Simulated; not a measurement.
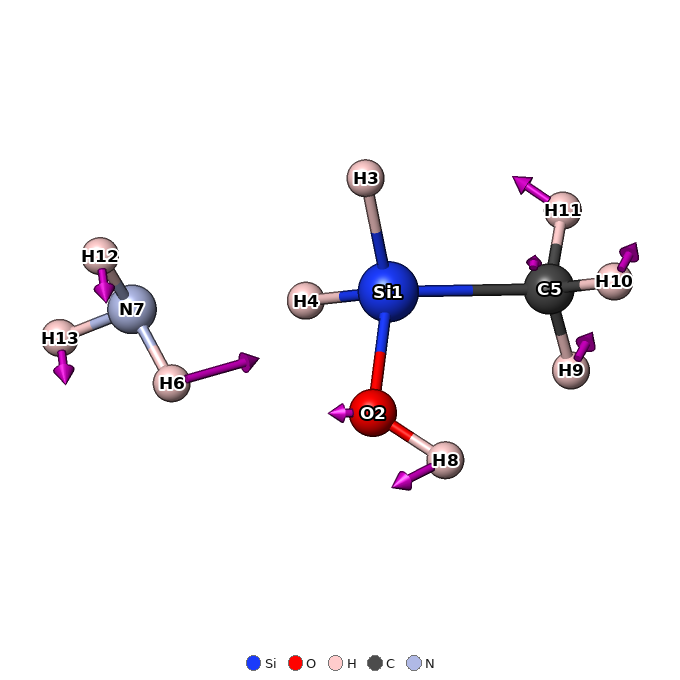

The arrows show one normal mode. Harmonic vibrations computed with RKS PBE0-D4/def2-TZVP at a stationary point of the same level.

> Estimate its harmonic wavenumber.

256 cm⁻¹; it is mode 8 of 33 counted from the lowest.

Time and hardware: the PBE0-D4/def2-TZVP vibrational analysis behind this (13 atoms in its input) took 2.4 min of wall time on 4 threads of Arm Neoverse V1. The host was shared, so the time is rough. The program was a development build.
